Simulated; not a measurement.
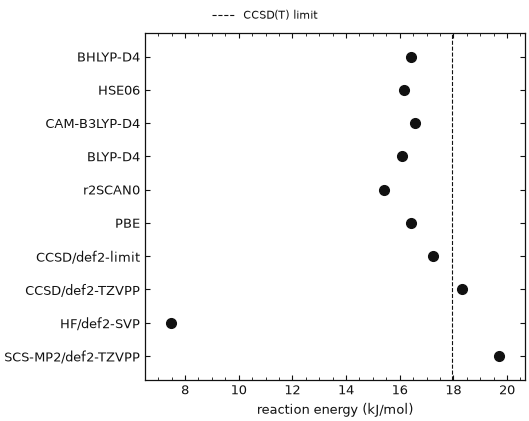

Electronic reaction energy of CH₇HfNO₃ (C[O][Hf]([NH2])([OH])[OH]) + CH₄O₂Zn (C[O][Zn][OH]) → HfNH₅O₃ ([NH2][Hf]([OH])([OH])[OH]) + C₂H₆O₂Zn (C[O][Zn][O]C) (SMILES in brackets) at several levels (functionals in def2-TZVPP unless a basis is named), isolated molecules at PBE0-D4 triple-zeta geometries, minima by their frequencies, no zero-point or thermal terms. The line is frozen-core CCSD(T) at the basis limit (MP2 extrapolated from triple and quadruple zeta, plus CCSD(T) less MP2 in a smaller set). Choice of cores on heavy atoms: Zn/Cu 3s3p. No dispersion term is added to HSE06, r2SCAN0 and PBE. The distance of CCSD/def2-TZVPP, HF/def2-SVP and SCS-MP2/def2-TZVPP to the limit includes basis error. Core potentials past Kr.

> Which level comes closest to the line (CCSD(T) limit), and which misses most?

Closest CCSD/def2-TZVPP (18.3 kJ/mol), against 18.0 kJ/mol; farthest HF/def2-SVP (7.5 kJ/mol).

> What range do the values span, the line included?

From 7.5 kJ/mol (HF/def2-SVP) to 19.7 kJ/mol (SCS-MP2/def2-TZVPP).

Note: no scalar relativity up to krypton; outer-core shells are correlated without core-valence functions, which makes the correlated values less sure; spin-orbit coupling is left out, and with Hf it can shift these values; one conformer of each flexible molecule.
